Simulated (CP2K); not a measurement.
# NSF3 (thiazyl trifluoride) at PM6

What is the energy difference between two shapes of NSF3 (thiazyl trifluoride) at PM6? 

The calculation is run with CP2K 2026.2.

3 further runs of the same task are left out: 2 that didn't finish, 1 set aside as unsound or not needed.

**1. The structure to begin with**

NSF3 has 5 atoms, charge 0, and is taken as a singlet. SMILES: `N#S(F)(F)F`. Geometry: relaxed at GFN2-xTB.

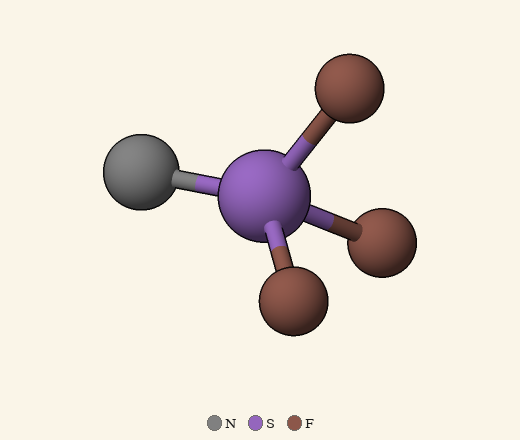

The structure, seen from a chosen angle (nitrogen grey, sulfur purple, fluorine brown).

**2. Energy and gradient at PM6**

Input file job.inp:

```
&GLOBAL
   PROJECT job
   RUN_TYPE ENERGY_FORCE
   PRINT_LEVEL MEDIUM
&END GLOBAL

&FORCE_EVAL
   METHOD QS
   &DFT
      &QS
         METHOD PM6
         EPS_DEFAULT 1.0E-10
         &SE
            &COULOMB
               CUTOFF [angstrom] 50
               RC_RANGE [angstrom] 0
            &END COULOMB
            &EXCHANGE
               CUTOFF [angstrom] 50
               RC_RANGE [angstrom] 0
            &END EXCHANGE
         &END SE
      &END QS
      &POISSON
         PERIODIC NONE
         POISSON_SOLVER ANALYTIC
      &END POISSON
      &SCF
         SCF_GUESS ATOMIC
         EPS_SCF 1.0E-06
         MAX_SCF 150
         ADDED_MOS 4
         &DIAGONALIZATION
            ALGORITHM STANDARD
         &END DIAGONALIZATION
         &MIXING
            METHOD DIRECT_P_MIXING
            ALPHA 0.4
         &END MIXING
      &END SCF
      &PRINT
         &MOMENTS
            PERIODIC F
            REFERENCE COM
            MAX_MOMENT 1
         &END MOMENTS
         &MO ON
            ENERGIES T
            OCCUPATION_NUMBERS T
            NDIGITS 6
            &EACH
               QS_SCF 0
            &END EACH
            ADD_LAST NUMERIC
         &END MO
         &HIRSHFELD OFF
         &END HIRSHFELD
      &END PRINT
   &END DFT
   &SUBSYS
      &CELL
         ABC 14.2 14.3 14.5
         PERIODIC NONE
      &END CELL
      &COORD
         N     -0.358080    -0.004690     1.626160
         S     -0.053300    -0.000320     0.245520
         F      1.060160    -0.972240    -0.423820
         F     -1.148560    -0.328830    -0.906480
         F      0.499780     1.306070    -0.541380
      &END COORD
      &TOPOLOGY
         &CENTER_COORDINATES
         &END CENTER_COORDINATES
      &END TOPOLOGY
   &END SUBSYS
   &PRINT
      &FORCES ON
      &END FORCES
   &END PRINT
&END FORCE_EVAL
```

Started as:

```bash
$ OMP_NUM_THREADS=1 cp2k.psmp -i job.inp > job.out 2>&1
```

What it wrote:

```text
CP2K| version string:                                       CP2K version 2026.2
 CP2K| Input file name                                                   job.inp

 GLOBAL| Basis set file name                                           BASIS_SET
 GLOBAL| Potential file name                                           POTENTIAL
 GLOBAL| Coordinate file name                                      __STD_INPUT__
 GLOBAL| Method name                                                        CP2K
 GLOBAL| Project name                                                        job
 GLOBAL| Run type                                                   ENERGY_FORCE
 GLOBAL| FFT library                                                       FFTW3
 GLOBAL| Diagonalization library                                       ScaLAPACK
 GLOBAL| Global print level                                               MEDIUM
 GLOBAL| Total number of message passing processes                             1
 GLOBAL| Number of threads for this process                                    1
 GLOBAL| CPU model name                          AMD EPYC 9R45 96-Core Processor

 CELL| Volume [angstrom^3]:                                          2944.370000
 CELL| Vector a [angstrom]:      14.200     0.000     0.000   |a| =    14.200000
 CELL| Vector b [angstrom]:       0.000    14.300     0.000   |b| =    14.300000
 CELL| Vector c [angstrom]:       0.000     0.000    14.500   |c| =    14.500000
 CELL| Angle (b,c), alpha [degree]:                                    90.000000
 CELL| Angle (a,c), beta  [degree]:                                    90.000000
 CELL| Angle (a,b), gamma [degree]:                                    90.000000
 CELL| Numerically orthorhombic:                                             YES
 CELL| Periodicity                                                          NONE

 GENERATE|  Preliminary Number of Bonds generated:                             0
 GENERATE|  Achieved consistency in connectivity generation.

                                   2008 - 2015

 SEMIEMPIRICAL|                             Coulomb Integral cutoff/taper values
 SEMIEMPIRICAL| Cutoff [a.u.]                                             94.486
 SEMIEMPIRICAL| Taper  [a.u.]                                             94.486
 SEMIEMPIRICAL| Range  [a.u.]                                              0.000

 SEMIEMPIRICAL|                            Exchange Integral cutoff/taper values
 SEMIEMPIRICAL| Cutoff [a.u.]                                             94.486
 SEMIEMPIRICAL| Taper  [a.u.]                                             94.486
 SEMIEMPIRICAL| Range  [a.u.]                                              0.000

 ATOMIC KIND INFORMATION

  1. Atomic kind: N                                     Number of atoms:       1

     Orbital Basis Set                                           Nitrogen_STO-6G

       Number of orbital shell sets:                                           2
       Number of orbital shells:                                               2
       Number of primitive Cartesian functions:                               12
       Number of Cartesian basis functions:                                    4
       Number of spherical basis functions:                                    4
       Norm type:                                                              2

     AE Potential information for                                       Nitrogen
       Gaussian exponent of the core charge distribution:               3.555556
       Electronic configuration (s p d ...):                       2   3   0   0

  2. Atomic kind: S                                     Number of atoms:       1

     Orbital Basis Set                                             Sulfur_STO-6G

       Number of orbital shell sets:                                           3
       Number of orbital shells:                                               3
       Number of primitive Cartesian functions:                               18
       Number of Cartesian basis functions:                                   10
       Number of spherical basis functions:                                    9
       Norm type:                                                              2

     AE Potential information for                                         Sulfur
       Gaussian exponent of the core charge distribution:               1.922338
       Electronic configuration (s p d ...):                       2   4   0   0

  3. Atomic kind: F                                     Number of atoms:       3

     Orbital Basis Set                                           Fluorine_STO-6G

       Number of orbital shell sets:                                           2
       Number of orbital shells:                                               2
       Number of primitive Cartesian functions:                               12
       Number of Cartesian basis functions:                                    4
       Number of spherical basis functions:                                    4
       Norm type:                                                              2

     AE Potential information for                                       Fluorine
       Gaussian exponent of the core charge distribution:               3.858025
       Electronic configuration (s p d ...):                       2   5   0   0

 MOLECULE KIND INFORMATION

 All atoms are their own molecule, skipping detailed information

 TOTAL NUMBERS AND MAXIMUM NUMBERS

  Total number of            - Atomic kinds:                                   3
                             - Atoms:                                          5
                             - Shell sets:                                    11
                             - Shells:                                        11
                             - Primitive Cartesian functions:                 66
                             - Cartesian basis functions:                     26
                             - Spherical basis functions:                     25

  Maximum angular momentum of the orbital basis functions:                     2

 MODULE QUICKSTEP: ATOMIC COORDINATES IN ANGSTROM

   Atom Kind Element         X             Y             Z       Z(eff)     Mass
      1    1 N     7      6.786120      6.978395      8.516320   5.0000  14.0067
      2    2 S    16      7.090900      6.982765      7.135680   6.0000  32.0650
      3    3 F     9      8.204360      6.010845      6.466340   7.0000  18.9984
      4    3 F     9      5.995640      6.654255      5.983680   7.0000  18.9984
      5    3 F     9      7.643980      8.289155      6.348780   7.0000  18.9984

 SCF PARAMETERS         Density guess:                                    ATOMIC
                        --------------------------------------------------------
                        max_scf:                                             150
                        max_scf_history:                                       0
                        max_diis:                                              4
                        --------------------------------------------------------
                        eps_scf:                                        1.00E-06
                        eps_scf_history:                                0.00E+00
                        eps_diis:                                       1.00E-01
                        eps_eigval:                                     1.00E-05
                        --------------------------------------------------------
                        level_shift [a.u.]:                             0.000000
                        added MOs                                         4    0
                        --------------------------------------------------------
                        Mixing method:                           DIRECT_P_MIXING
                        --------------------------------------------------------
                        No outer SCF

 PW_GRID| Information for grid number                                          1
 PW_GRID| Cutoff [a.u.]                                                      1.0
 PW_GRID| spherical cutoff:                                                   NO
 PW_GRID|   Bounds   1             -7       7                Points:          15
 PW_GRID|   Bounds   2             -7       7                Points:          15
 PW_GRID|   Bounds   3             -7       7                Points:          15
 PW_GRID| Volume element (a.u.^3)   5.887         Volume (a.u.^3)     19869.5939
 PW_GRID| Grid span                                                    FULLSPACE

 POISSON| Solver                                                        ANALYTIC
 POISSON| Periodicity                                                       NONE

 Extrapolation method: initial_guess

 Number of electrons:                                                         32
 Number of occupied orbitals:                                                 16
 Number of molecular orbitals:                                                20

 Number of orbital functions:                                                 25
 Number of independent orbital functions:                                     25

 SCF WAVEFUNCTION OPTIMIZATION

  Step     Update method      Time    Convergence         Total energy    Change
  ------------------------------------------------------------------------------
     1 P_Mix/Diag. 0.40E+00    0.0     1.02882650       -60.8410217081 -6.08E+01
     2 P_Mix/Diag. 0.40E+00    0.0     0.54150230       -62.1970188894 -1.36E+00
     3 P_Mix/Diag. 0.40E+00    0.0     0.31408556       -63.1405241615 -9.44E-01
     4 P_Mix/Diag. 0.40E+00    0.0     0.19126700       -63.7717796753 -6.31E-01
     5 P_Mix/Diag. 0.40E+00    0.0     0.11647610       -64.1789995180 -4.07E-01
     6 P_Mix/Diag. 0.40E+00    0.0     0.08242274       -64.4354138913 -2.56E-01
     7 DIIS/Diag.  0.11E-01    0.0     0.12457939       -64.5944443883 -1.59E-01
     8 P_Mix/Diag. 0.40E+00    0.0     0.00316979       -64.8442497330 -2.50E-01
     9 DIIS/Diag.  0.60E-03    0.0     0.00290434       -64.8442601627 -1.04E-05
    10 DIIS/Diag.  0.12E-02    0.0     0.00173672       -64.8442911822 -3.10E-05
    11 DIIS/Diag.  0.19E-02    0.0     0.00131298       -64.8442790937  1.21E-05
    12 DIIS/Diag.  0.13E-02    0.0     0.00098521       -64.8442867660 -7.67E-06
    13 DIIS/Diag.  0.16E-02    0.0     0.00504426       -64.8442791968  7.57E-06
    14 DIIS/Diag.  0.90E-05    0.0     0.00002704       -64.8443015176 -2.23E-05
    15 DIIS/Diag.  0.28E-05    0.0     0.00001799       -64.8443015187 -1.12E-09
    16 DIIS/Diag.  0.59E-06    0.0     0.00000130       -64.8443015190 -2.79E-10
    17 DIIS/Diag.  0.20E-06    0.0     0.00000031       -64.8443015190 -4.95E-12

  *** SCF run converged in    17 steps ***

  Core-core repulsion energy [eV]:                           2430.85856896698715
  Core Hamiltonian energy [eV]:                             -2969.43558420704949
  Two-electron integral energy [eV]:                        -2451.85232860542419
  Electronic energy [eV]:                                   -4195.36174850976113

  Total energy [eV]:                                        -1764.50317954277466

  Atomic reference energy [eV]:                              1761.40417927672115
  Heat of formation [kcal/mol]:                               -71.46464952852645

 MO| EIGENVALUES AND OCCUPATION NUMBERS
 MO|
 MO|  Index      Eigenvalue [a.u.]        Eigenvalue [eV]             Occupation
 MO|      1              -1.531546             -41.675487               2.000000
 MO|      2              -1.512214             -41.149446               2.000000
 MO|      3              -1.511951             -41.142268               2.000000
 MO|      4              -1.177113             -32.030873               2.000000
 MO|      5              -0.830126             -22.588880               2.000000
 MO|      6              -0.674413             -18.351705               2.000000
 MO|      7              -0.674402             -18.351424               2.000000
 MO|      8              -0.634413             -17.263260               2.000000
 MO|      9              -0.623728             -16.972499               2.000000
 MO|     10              -0.623664             -16.970753               2.000000
 MO|     11              -0.616314             -16.770755               2.000000
 MO|     12              -0.591671             -16.100177               2.000000
 MO|     13              -0.591591             -16.097998               2.000000
 MO|     14              -0.487874             -13.275738               2.000000
 MO|     15              -0.432921             -11.780390               2.000000
 MO|     16              -0.432842             -11.778226               2.000000
 MO|     17              -0.070625              -1.921808               0.000000
 MO|     18               0.042119               1.146116               0.000000
 MO|     19               0.042144               1.146789               0.000000
 MO|     20               0.109467               2.978739               0.000000
 MO| Sum:                                                              32.000000
 MO| E(Fermi):           -0.432842 a.u.        -11.778226 eV
 MO| Band gap:            0.362217 a.u.          9.856418 eV

 POPULATION ANALYSIS

  # Atom   Element   Kind        Atomic population                    Net charge
       1      N         1                 5.818972                     -0.818972
       2      S         2                 3.987400                      2.012600
       3      F         3                 7.397795                     -0.397795
       4      F         3                 7.398144                     -0.398144
       5      F         3                 7.397689                     -0.397689
 # Total charge                          32.000000                      0.000000

 SE_DIPOLE| Dipole type                                             non-periodic
 SE_DIPOLE| Moment [a.u.]          -0.15286655      -0.00413753       0.67455204
 SE_DIPOLE| Moment [Debye]         -0.38854797      -0.01051656       1.71454009
 SE_DIPOLE| Derivative [a.u.]       0.00000000       0.00000000       0.00000000

 ENERGY| Total FORCE_EVAL ( QS ) energy [hartree]            -64.844301518963192

 FORCES| Atomic forces [hartree/bohr]
 FORCES|   Atom     x               y               z               |f|
 FORCES|      1  2.96998367E-03  1.04213500E-04 -1.29134854E-02   1.32510289E-02
 FORCES|      2  2.06670289E-03 -1.34253342E-04 -1.08750102E-02   1.10704621E-02
 FORCES|      3 -1.77354195E-02  1.68924075E-02  4.44859519E-03   2.48935440E-02
 FORCES|      4  2.07003135E-02  5.75126370E-03  1.28398651E-02   2.50288263E-02
 FORCES|      5 -8.00158053E-03 -2.26136313E-02  6.50003532E-03   2.48526070E-02
 FORCES| Sum     8.88178420E-16 -3.88578059E-16 -8.88178420E-16
 FORCES| Total atomic force                                       1.31480596E-15

 MEMORY| Estimated peak process memory [MiB]                                 188

 -------------------------------------------------------------------------------
 ----                             MULTIGRID INFO                            ----
 -------------------------------------------------------------------------------
 total grid count     :          1806              cutoff [a.u.]            1.00

 -------------------------------------------------------------------------------
 -                                                                             -
 -                                T I M I N G                                  -
 -                                                                             -
 -------------------------------------------------------------------------------
 SUBROUTINE                       CALLS  ASD         SELF TIME        TOTAL TIME
                                MAXIMUM       AVERAGE  MAXIMUM  AVERAGE  MAXIMUM
 CP2K                                 1  1.0    0.003    0.003    0.032    0.032
 qs_forces                            1  2.0    0.000    0.000    0.024    0.024
 qs_energies                          1  3.0    0.000    0.000    0.022    0.022
 scf_env_do_scf                       1  4.0    0.000    0.000    0.021    0.021
 scf_env_do_scf_inner_loop           17  5.0    0.001    0.001    0.021    0.021
 qs_scf_new_mos                      17  6.0    0.000    0.000    0.015    0.015
 calculate_dm_sparse                 17  7.0    0.000    0.000    0.009    0.009
 cp_dbcsr_plus_fm_fm_t               17  8.0    0.000    0.000    0.009    0.009
 dbcsr_multiply_generic              17  9.0    0.000    0.000    0.007    0.007
 rebuild_ks_matrix                   18  6.8    0.000    0.000    0.004    0.004
 build_se_fock_matrix                18  7.8    0.000    0.000    0.004    0.004
 qs_ks_update_qs_env                 17  6.0    0.000    0.000    0.004    0.004
 make_m2s                            34 10.0    0.000    0.000    0.004    0.004
 qs_init_subsys                       1  2.0    0.000    0.000    0.004    0.004
 build_fock_matrix_coulomb           18  8.8    0.001    0.001    0.003    0.003
 -------------------------------------------------------------------------------

 -------------------------------------------------------------------------------
```

Run time: 0.87 s. Hardware: 1 thread of AMD EPYC 9R45 (Zen 5), shared host; peak memory 0.19 GiB.

(Part 1 of 2 ends here.)
